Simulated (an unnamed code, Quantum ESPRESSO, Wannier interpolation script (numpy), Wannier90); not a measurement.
# Berry curvature and Hall response of 2H MnS2 monolayer, part 2 of 3

Wanted: a Wannier model of 2H MnS2 monolayer with spin–orbit coupling, checked against the run, and its Hall response.

Quantum ESPRESSO and Wannier90; PBE, plane waves, spinors with spin–orbit coupling; Wannier interpolation.

So far. Step 4 (Self-consistent run): The largest moment ends at 1.1 μB, far under the largest typed one.

### Step 8. Wannier90

Level of this step: PBE plane-wave DFT on spinors with spin-orbit coupling, PseudoDojo norm-conserving fully relativistic potentials; Wannier functions (Wannier90).

The subspace is chosen for smoothness across the zone with the frozen states kept; with no localisation steps the functions are the projections of the trial orbitals on that subspace.

The input, w.win:

```
num_wann = 28
num_bands = 94
exclude_bands = 1-8
dis_win_max = 23.07
dis_froz_max = 3.27
dis_num_iter = 100
dis_conv_tol = 1e-7
dis_mix_ratio = 0.8
num_iter = 0
conv_tol = 1e-6
conv_window = 4
num_print_cycles = 50
guiding_centres = true
spinors = true
spn_formatted = true
write_u_matrices = true
begin projections
f=0.000000,-0.000000,0.500000:s;d
f=0.333333,0.666667,0.587909:s;p
f=0.333333,0.666667,0.412091:s;p
end projections
begin unit_cell_cart
ang
 3.08316260 0.00000000 0.00000000
 -1.54158130 2.67009714 0.00000000
 0.00000000 0.00000000 16.16000000
end unit_cell_cart
begin atoms_frac
Mn 0.00000000 -0.00000000 0.50000000
S 0.33333333 0.66666667 0.58790921
S 0.33333333 0.66666667 0.41209079
end atoms_frac
mp_grid = 5 5 1
begin kpoints
 0.0000000000 0.0000000000 0.0000000000
 0.0000000000 0.2000000000 0.0000000000
 0.0000000000 0.4000000000 0.0000000000
 ... (the rest of the uniform mesh)
end kpoints
```

Started as:

```bash
> OMP_NUM_THREADS=1 mpirun -n 4 wannier90.x w > wannier90.out
```

The program printed:

```text
[excerpt: banners, tables of k-points and intermediate centres left out]
                                    SYSTEM
                                    ------
                              Lattice Vectors (Ang)
                    a_1     3.083163   0.000000   0.000000
                    a_2    -1.541581   2.670097   0.000000
                    a_3     0.000000   0.000000  16.160000
                   Unit Cell Volume:     133.03467  (Ang^3)
                        Reciprocal-Space Vectors (Ang^-1)
                    b_1     2.037903   1.176584  -0.000000
                    b_2     0.000000   2.353167   0.000000
                    b_3     0.000000  -0.000000   0.388811
 *----------------------------------------------------------------------------*
 |   Site       Fractional Coordinate          Cartesian Coordinate (Ang)     |
 +----------------------------------------------------------------------------+
 | mn   1   0.00000   0.00000   0.50000   |    0.00000   0.00000   8.08000    |
 | s    1   0.33333   0.66667   0.58791   |   -0.00000   1.78006   9.50061    |
 | s    2   0.33333   0.66667   0.41209   |   -0.00000   1.78006   6.65939    |
 *----------------------------------------------------------------------------*
                                ------------
[... cut ...]
  WF centre and spread   10  ( -0.000275, -0.041202,  8.080000 )     0.81316418
  WF centre and spread   11  ( -0.000349,  0.032638,  8.080000 )     0.71540977
  WF centre and spread   12  ( -0.001060,  0.042067,  8.080000 )     0.81505939
  WF centre and spread   13  ( -0.000392,  1.780291,  9.470707 )     1.06694570
  WF centre and spread   14  ( -0.000736,  1.780490,  9.470584 )     1.07138347
  WF centre and spread   15  ( -0.002107,  1.781282,  9.514819 )     1.59874312
  WF centre and spread   16  ( -0.004114,  1.782441,  9.521772 )     1.59912785
  WF centre and spread   17  ( -0.001556,  1.785486,  9.462941 )     1.51062379
  WF centre and spread   18  ( -0.002762,  1.787774,  9.471173 )     1.50490078
  WF centre and spread   19  ( -0.000557,  1.775723,  9.466138 )     1.50384506
  WF centre and spread   20  ( -0.000930,  1.774256,  9.476992 )     1.49229357
  WF centre and spread   21  ( -0.000392,  1.780291,  6.689292 )     1.06694366
  WF centre and spread   22  ( -0.000736,  1.780490,  6.689416 )     1.07138027
  WF centre and spread   23  ( -0.002107,  1.781282,  6.645181 )     1.59874006
  WF centre and spread   24  ( -0.004115,  1.782441,  6.638227 )     1.59912295
  WF centre and spread   25  ( -0.001556,  1.785485,  6.697057 )     1.51062017
  WF centre and spread   26  ( -0.002762,  1.787773,  6.688825 )     1.50489536
  WF centre and spread   27  ( -0.000557,  1.775724,  6.693860 )     1.50384132
  WF centre and spread   28  ( -0.000930,  1.774258,  6.683005 )     1.49228784
  Sum of centres and spreads ( -0.157695, 28.571732,226.239960 )    34.79026986
         Spreads (Ang^2)       Omega I      =    25.307673829
        ================       Omega D      =     0.057426480
                               Omega OD     =     9.425169467
    Final Spread (Ang^2)       Omega Total  =    34.790269775
 Writing checkpoint file w.chk... done
 *---------------------------------------------------------------------------*
 |                               PLOTTING                                    |
 *---------------------------------------------------------------------------*
 *===========================================================================*
 *===========================================================================*
 All done: wannier90 exiting
```

Wannier90's subspace iteration was stopped at its cap, which is common practice; the check of the interpolation is the first test of the model.

Read from the output:

* gauge-invariant spread: 25.31 Å²
* diagonal spread: 0.05743 Å²
* off-diagonal spread: 9.425 Å²
* total spread: 34.79 Å²

### Step 9. Check of the interpolation

Before any sum the model is held against the path.

The input, w.win:

```
(the same file with)
geninterp = true
```

Started as:

```bash
> OMP_NUM_THREADS=1 postw90.x w > geninterp.out
```

The program printed:

```text
[excerpt: banners, tables of k-points and intermediate centres left out]
                                    SYSTEM
                                    ------
                              Lattice Vectors (Ang)
                    a_1     3.083163   0.000000   0.000000
                    a_2    -1.541581   2.670097   0.000000
                    a_3     0.000000   0.000000  16.160000
                   Unit Cell Volume:     133.03467  (Ang^3)
                        Reciprocal-Space Vectors (Ang^-1)
                    b_1     2.037903   1.176584  -0.000000
                    b_2     0.000000   2.353167   0.000000
                    b_3     0.000000  -0.000000   0.388811
 *----------------------------------------------------------------------------*
 |   Site       Fractional Coordinate          Cartesian Coordinate (Ang)     |
 +----------------------------------------------------------------------------+
 | mn   1   0.00000   0.00000   0.50000   |    0.00000   0.00000   8.08000    |
 | s    1   0.33333   0.66667   0.58791   |   -0.00000   1.78006   9.50061    |
 | s    2   0.33333   0.66667   0.41209   |   -0.00000   1.78006   6.65939    |
 *----------------------------------------------------------------------------*
 *-------------------------------- POSTW90 -----------------------------------*
 |  Number of Wannier Functions               :                28             |
 |  Number of electrons per state             :                 1             |
 |  Scissor shift applied to conduction bands :             0.000             |
 |  Number of valence bands                   :       not defined             |
 |  Fermi energy (eV)                         :             0.000             |
 |  Output verbosity (1=low, 5=high)          :                 1             |
[... cut ...]
 *----------------------------------------------------------------------------*
 *----------------------------------------------------------------------------*
 *------------------------Generic Band Interpolation--------------------------*
 |  Compute Properties at given k-points      :                 T             |
 |  Calculate band gradients                  :                 F             |
 |  Write data into a single file             :                 T             |
 *----------------------------------------------------------------------------*
 *---------------------------------- K-MESH ----------------------------------*
 +----------------------------------------------------------------------------+
 |                    Distance to Nearest-Neighbour Shells                    |
 |                    ------------------------------------                    |
 |          Shell             Distance (Ang^-1)          Multiplicity         |
 |          -----             -----------------          ------------         |
 +----------------------------------------------------------------------------+
 | The b-vectors are chosen automatically                                     |
 | The following shells are used:                       1,  2                 |
 +----------------------------------------------------------------------------+
 |                        Shell   # Nearest-Neighbours                        |
 |                        -----   --------------------                        |
 |                          1               2                                 |
 |                          2               6                                 |
 +----------------------------------------------------------------------------+
 | Completeness relation is fully satisfied [Eq. (B1), PRB 56, 12847 (1997)]  |
 +----------------------------------------------------------------------------+
 |                  b_k Vectors (Ang^-1) and Weights (Ang^2)                  |
 |                  ----------------------------------------                  |
 |            No.         b_k(x)      b_k(y)      b_k(z)        w_b           |
 |            ---        --------------------------------     --------        |
 +----------------------------------------------------------------------------+
 |                           b_k Directions (Ang^-1)                          |
 |                           -----------------------                          |
 |            No.           x           y           z                         |
 |            ---        --------------------------------                     |
 +----------------------------------------------------------------------------+
 Reading restart information from file w.chk :
 written on   at 23:19:33 ... done
 *---------------------------------------------------------------------------*
 |                      Generic Band Interpolation routines                  |
 *---------------------------------------------------------------------------*
 |                                All done.                                  |
 *---------------------------------------------------------------------------*
 *===========================================================================*
 *===========================================================================*
 All done: postw90 exiting
```

Wannier model against the run's bands. Electronic bands along the path, in eV, zero at the Fermi level; # counts the bands kept:

| point | #12 | #13 | #14 | #15 | #16 | #17 | #18 | #19 |
| --- | --- | --- | --- | --- | --- | --- | --- | --- |
| Γ | -1.82 | -1.38 | -0.18 | 1.74 | 1.81 | 1.85 | 1.88 | 1.91 |
| M | -1.83 | -1.81 | -0.97 | -0.42 | -0.35 | 0.69 | 1.04 | 2.00 |
| K | -2.15 | -1.47 | -0.98 | -0.44 | 0.31 | 0.51 | 0.80 | 1.40 |
| Γ | -1.82 | -1.38 | -0.18 | 1.74 | 1.81 | 1.85 | 1.88 | 1.91 |

The same for DFT:

| point | #12 | #13 | #14 | #15 | #16 | #17 | #18 | #19 |
| --- | --- | --- | --- | --- | --- | --- | --- | --- |
| Γ | -1.82 | -1.38 | -0.18 | 1.74 | 1.81 | 1.85 | 1.88 | 1.91 |
| M | -1.87 | -1.82 | -1.03 | -0.44 | -0.35 | 0.68 | 1.05 | 2.04 |
| K | -2.15 | -1.46 | -0.99 | -0.43 | 0.41 | 0.50 | 0.86 | 1.46 |
| Γ | -1.82 | -1.38 | -0.18 | 1.74 | 1.81 | 1.85 | 1.88 | 1.91 |

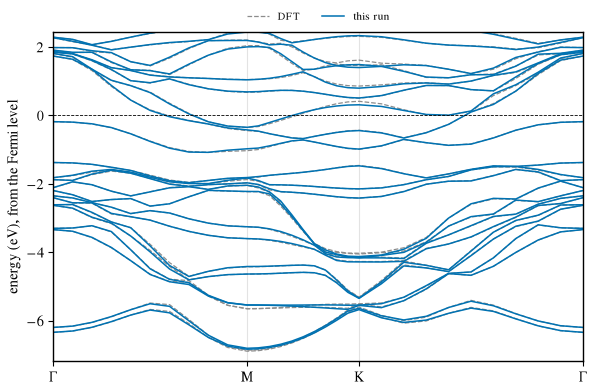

Electronic bands along the path; dashed: DFT.

Numbers from this step:

```yaml
miss_along_the_path_near_the_fermi_energy_r_m_s: 0.0229 eV
miss_along_the_path_near_the_fermi_energy_largest: 0.1023 eV
```

### Step 10. Hall conductivity by postw90

postw90 sums the same curvature point by point at zero temperature, here on a coarse mesh as a check of size and sign.

The input, w.win:

```
(the same file with)
berry = true
berry_task = ahc
berry_kmesh = 60 60 1
berry_curv_adpt_kmesh = 3
berry_curv_adpt_kmesh_thresh = 100
fermi_energy_min = -0.7263
fermi_energy_max = 1.2737
fermi_energy_step = 0.1
```

Started as:

```bash
> OMP_NUM_THREADS=1 mpirun -n 4 postw90.x w > ahc.out
```

The program printed:

```text
[excerpt: banners, tables of k-points and intermediate centres left out]
                                    SYSTEM
                                    ------
                              Lattice Vectors (Ang)
                    a_1     3.083163   0.000000   0.000000
                    a_2    -1.541581   2.670097   0.000000
                    a_3     0.000000   0.000000  16.160000
                   Unit Cell Volume:     133.03467  (Ang^3)
                        Reciprocal-Space Vectors (Ang^-1)
                    b_1     2.037903   1.176584  -0.000000
                    b_2     0.000000   2.353167   0.000000
                    b_3     0.000000  -0.000000   0.388811
 *----------------------------------------------------------------------------*
 |   Site       Fractional Coordinate          Cartesian Coordinate (Ang)     |
 +----------------------------------------------------------------------------+
 | mn   1   0.00000   0.00000   0.50000   |    0.00000   0.00000   8.08000    |
 | s    1   0.33333   0.66667   0.58791   |   -0.00000   1.78006   9.50061    |
 | s    2   0.33333   0.66667   0.41209   |   -0.00000   1.78006   6.65939    |
 *----------------------------------------------------------------------------*
 *-------------------------------- POSTW90 -----------------------------------*
 |  Number of Wannier Functions               :                28             |
 |  Number of electrons per state             :                 1             |
 |  Scissor shift applied to conduction bands :             0.000             |
 |  Number of valence bands                   :       not defined             |
 |  Fermi energy     :      21 steps from   -0.726 to    1.274 eV             |
 |  Output verbosity (1=low, 5=high)          :                 1             |
[... cut ...]
 ==========     0.0000    -0.0000    15.2183
 Fermi energy (ev):    0.2737
  Points triggering refinement:    0( 0.00%)
 AHC (S/cm)       x          y          z
 ==========     0.0000    -0.0000   -56.4031
 Fermi energy (ev):    0.3737
  Points triggering refinement:    7( 0.19%)
 AHC (S/cm)       x          y          z
 ==========     0.0000    -0.0000  -117.8662
 Fermi energy (ev):    0.4737
  Points triggering refinement:    0( 0.00%)
 AHC (S/cm)       x          y          z
 ==========     0.0000    -0.0000   -45.3031
 Fermi energy (ev):    0.5737
  Points triggering refinement:    0( 0.00%)
 AHC (S/cm)       x          y          z
 ==========     0.0000    -0.0000   -27.8335
 Fermi energy (ev):    0.6737
  Points triggering refinement:    0( 0.00%)
 AHC (S/cm)       x          y          z
 ==========     0.0000    -0.0000   -18.6492
 Fermi energy (ev):    0.7737
  Points triggering refinement:    0( 0.00%)
 AHC (S/cm)       x          y          z
 ==========     0.0000    -0.0000   -13.2057
 Fermi energy (ev):    0.8737
  Points triggering refinement:    0( 0.00%)
 AHC (S/cm)       x          y          z
 ==========     0.0000    -0.0000    -9.9442
 Fermi energy (ev):    0.9737
  Points triggering refinement:    0( 0.00%)
 AHC (S/cm)       x          y          z
 ==========    -0.0000     0.0000    -5.4835
 Fermi energy (ev):    1.0737
  Points triggering refinement:    0( 0.00%)
 AHC (S/cm)       x          y          z
 ==========     0.0000     0.0000   -40.7109
 Fermi energy (ev):    1.1737
  Points triggering refinement:    2( 0.06%)
 AHC (S/cm)       x          y          z
 ==========    -0.0000     0.0000   -39.5975
 Fermi energy (ev):    1.2737
  Points triggering refinement:    0( 0.00%)
 AHC (S/cm)       x          y          z
 ==========    -0.0000     0.0000    19.7070
 *===========================================================================*
 *===========================================================================*
 All done: postw90 exiting
```

T = 0 K, mesh [60, 60, 1]. Anomalous Hall conductivity, xy against shift of the Fermi energy, zero at the Fermi energy typed for the model:

| shift of the Fermi energy (eV) | anomalous Hall conductivity, xy (e²/h) |
| --- | --- |
| -1.000 | -0.034 |
| -0.900 | -0.057 |
| -0.800 | -0.063 |
| -0.700 | -0.059 |
| -0.600 | -0.071 |
| -0.500 | -0.059 |
| -0.400 | 0.287 |
| -0.300 | 0.846 |
| -0.200 | 0.427 |
| -0.100 | 0.063 |
| 0.000 | -0.235 |
| 0.100 | -0.492 |
| 0.200 | -0.189 |
| 0.300 | -0.116 |
| 0.400 | -0.078 |
| 0.500 | -0.055 |
| 0.600 | -0.041 |
| 0.700 | -0.023 |
| 0.800 | -0.17 |
| 0.900 | -0.165 |
| 1.000 | 0.082 |

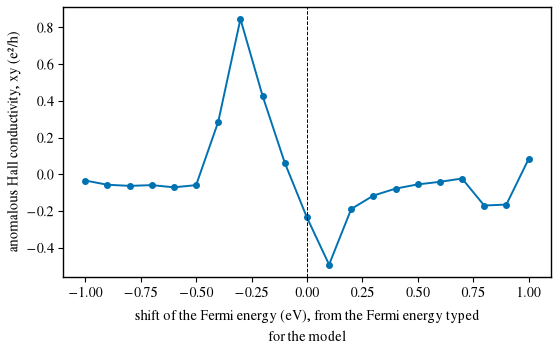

Anomalous Hall conductivity, xy, plotted against shift of the Fermi energy.

The scan is centred on the Fermi energy typed for the model. At zero temperature and on this coarse mesh it is a rough check: at zero shift it gives -0.235 against -0.284 from the script's dense sum, whose Fermi energy is moved by +28 meV.

(Continued in part 3 of 3.)

[Logs and program files are shortened in this print: banners, set-up blocks, solver, clock and traceback lines can be left out without a mark of their own.]

[Logs are printed without paths, hosts, clocks, repeated set-up lines and the standing remarks that a program may print on its own settings, such as how far it seeks lower states.]

[Hosts, paths, dates, database ids (printed as entryN), source tags and the programs' standing remarks are cut or masked in the printed files.]

[Where a cell is said to come from a database of computed structures, the database is the Materials Project.]

[Lattice constants of own cells that a recipe calls measured were typed without a cited source.]

[This study's Quantum ESPRESSO runs used version 7.5.]
